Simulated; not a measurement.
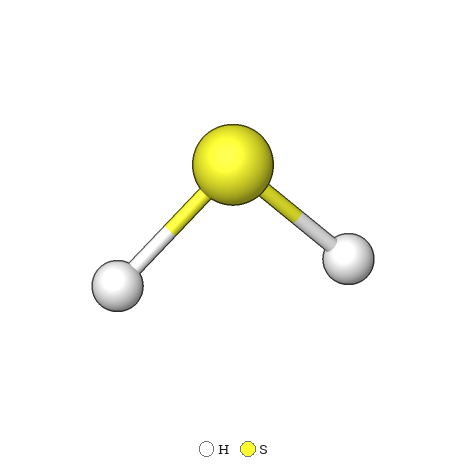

Sticks follow a distance rule. Harmonic vibrations computed with RKS PBE0-D4/def2-TZVP at a stationary point of the same level.

How many imaginary frequencies does it have?

A minimum: no imaginary frequency, and the lowest mode lies at 1209 cm⁻¹.

List the wavenumbers.

3 modes: 1209, 2723, 2739 cm⁻¹.

Cost: the PBE0-D4/def2-TZVP vibrational analysis behind this (3 atoms in its input) took 1.5 s of wall time on 2 threads of Intel Xeon 6975P-C. The host was shared, and the program was a development build.
